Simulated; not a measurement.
# BGeNH (doublet): inputs that go wrong at a displaced geometry (v2)

3 inputs are run for BGeNH (doublet) as typed; the log has to tell whether the result can be used and what must change.

The runs use an electronic-structure code, Gaussian basis; the settings change from run to run.

19 further runs of the same task are left out: 9 that didn't finish, 10 set aside as unsound or not needed. Runs told in other sessions of the task aren't counted.

## (1) The geometry

The geometry is a PBE0/def2-TZVP stationary point (not a proven minimum) with its atoms shifted at random (size 0.100 Å). No spin-orbit coupling is included. The filled d shell of Ge may be among the frozen orbitals whatever the setting's name suggests.

4 atoms, charge 0, spin multiplicity 2.

Atoms are counted from 1 here; the program's logs count them from 0.

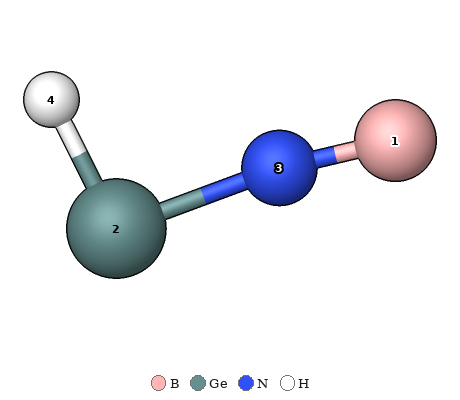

The structure; boron pink, germanium teal, nitrogen blue, hydrogen white; atoms are numbered from 1 in the order of the file.

## (2) Try 1

File in.yaml:

```yaml
crystal:
  periodic: [false, false, false]
  atoms:
    - {symbol: B, position_ang: [0.134238, -0.019100, -2.491786]}
    - {symbol: Ge, position_ang: [-0.030637, -0.030934, 0.597447]}
    - {symbol: N, position_ang: [0.045984, 0.069646, -1.236415]}
    - {symbol: H, position_ang: [0.129092, 1.466355, 0.851499]}
basis:
  gaussian: {orbitals: def2-SVP}
magnetization: {spin_polarized: true, initial_magnetization: 2}
hamiltonian: {xc: {name: PBE0}}
correlation: {method: ccsd_t, electrons: outside_noble_gas}
```

Command:

```bash
$ dft run in.yaml --threads 1 --pin off --events-out ev --progress --plain --max-ram 2393MiB
```

The log of the run:

```text
Error: a molecule whose nuclei and cores have a total charge of 45 cannot have a net charge of 0 together with 2 unpaired electrons
```

It took 0.03 s on 1 thread of Arm Neoverse V1, shared host.

Diagnosis: The run was refused. The number of unpaired electrons doesn't fit the electron count. Fix: make charge and initial_magnetization agree.

## (3) Try 2

File in.yaml:

```yaml
crystal:
  periodic: [false, false, false]
  atoms:
    - {symbol: B, position_ang: [0.134238, -0.019100, -2.491786]}
    - {symbol: Ge, position_ang: [-0.030637, -0.030934, 0.597447]}
    - {symbol: N, position_ang: [0.045984, 0.069646, -1.236415]}
    - {symbol: H, position_ang: [0.129092, 1.466355, 0.851499]}
basis:
  gaussian: {orbitals: 6-31G}
magnetization: {spin_polarized: false, initial_magnetization: 1}
correlation: {method: mrci, electrons: valence, diis_vectors: 12}
scf: {lower_state_search: full}
```

Same command.

The log of the run:

```text
Error: YAML parse error: error: line 11 column 23: unknown variant `mrci`, expected one of mp2, rpa, ccsd, ccsd_t, bccd, bccd_t, ccsdt, ccsdt_q, ccsdt_q_b, ccsdtq, fci, sc_nevpt2, fic_nevpt4_sd, fic_mrcisd_q, fic_mrcisd_q_relaxed
  --> <input>:11:23
   |
 9 |   gaussian: {orbitals: 6-31G}
10 | magnetization: {spin_polarized: false, initial_magnetization: 1}
11 | correlation: {method: mrci, electrons: valence, diis_vectors: 12}
   |                       ^ unknown variant `mrci`, expected one of mp2, rpa, ccsd, ccsd_t, bccd, bccd_t, ccsdt, ccsdt_q, ccsdt_q_b, ccsdtq, fci, sc_nevpt2, fic_nevpt4_sd, fic_mrcisd_q, fic_mrcisd_q_relaxed
12 | scf: {lower_state_search: full}
   |
```

Run time: 0.03 s. Hardware: 1 thread of Arm Neoverse V1, shared host.

What is wrong: The run was refused. The method's name isn't one that the program knows. Fix: name one from the list in the message.

## (4) Try 3

File in.yaml:

```yaml
crystal:
  periodic: [false, false, false]
  atoms:
    - {symbol: B, position_ang: [0.134238, -0.019100, -2.491786]}
    - {symbol: Ge, position_ang: [-0.030637, -0.030934, 0.597447]}
    - {symbol: N, position_ang: [0.045984, 0.069646, -1.236415]}
    - {symbol: H, position_ang: [0.129092, 1.466355, 0.851499]}
basis:
  gaussian: {orbitals: cc-pVDZ}
magnetization: {spin_polarized: false, initial_magnetization: 2}
hamiltonian: {pseudopotentials: {relativity: none}}
correlation: {method: bccd_t, electrons: outside_noble_gas}
accuracy: high
output: {forces: true}
```

Same command.

The log of the run:

```text
Error: a molecule whose nuclei and cores have a total charge of 45 cannot have a net charge of 0 together with 2 unpaired electrons
```

It took 0.03 s on 1 thread of Arm Neoverse V1, shared host.

**Diagnosis.** The run was refused. The number of unpaired electrons doesn't fit the electron count. Cure: make charge and initial_magnetization agree.

## (5) Summary

| try | level | ended | cause | time |
| --- | --- | --- | --- | --- |
| 1 | CCSD(T)/def2-SVP | refused | the number of unpaired electrons doesn't fit the electron count | 0.03 s |
| 2 | 'mrci'/6-31G | refused | the method's name isn't one that the program knows | 0.03 s |
| 3 | BCCD(T) on ROHF/cc-pVDZ | refused | the number of unpaired electrons doesn't fit the electron count | 0.03 s |

3 refused.
